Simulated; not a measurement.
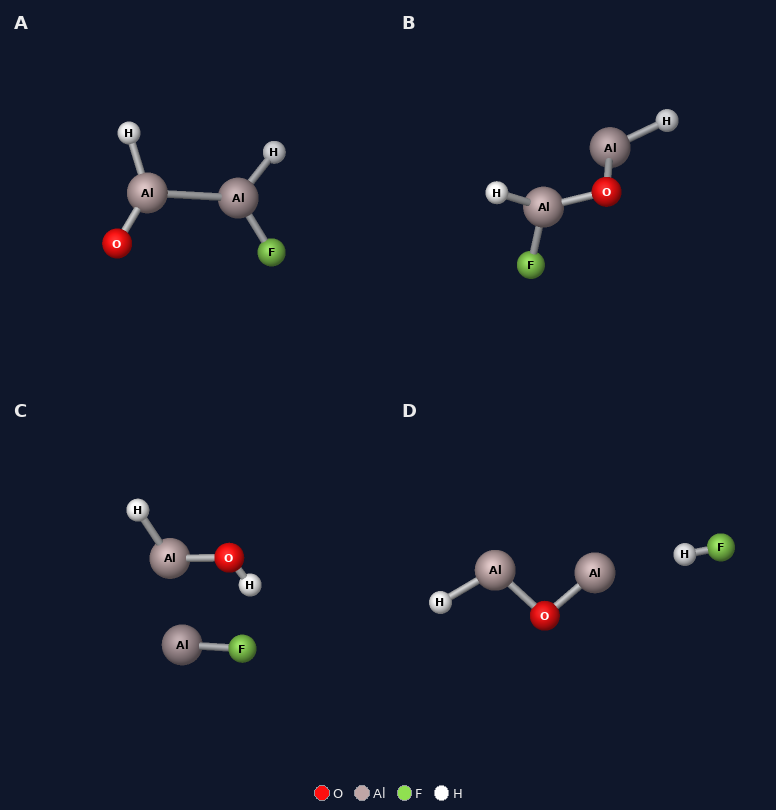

4 stationary structures of one formula. Charge −1, singlet. Geometries: PBE0-D4/def2-TZVPD. Electronic energies: PBE0-D4/def2-TZVPD, without zero-point energy. No frequency run is at hand to confirm each as a minimum. Each is one conformer, not always the lowest.

Rank them by energy, lowest first.

Answer. B is lowest (C1); C lies 31.8 kcal/mol above it (Cs), A lies 39.0 kcal/mol above it (Cs), D lies 54.1 kcal/mol above it (Cs).

Timing: 4 timed runs behind this (inputs of 6 atoms) needed 40 to 58 s of wall time each, on 2 threads of Arm Neoverse V2. The hosts were shared, and the program was a development build.
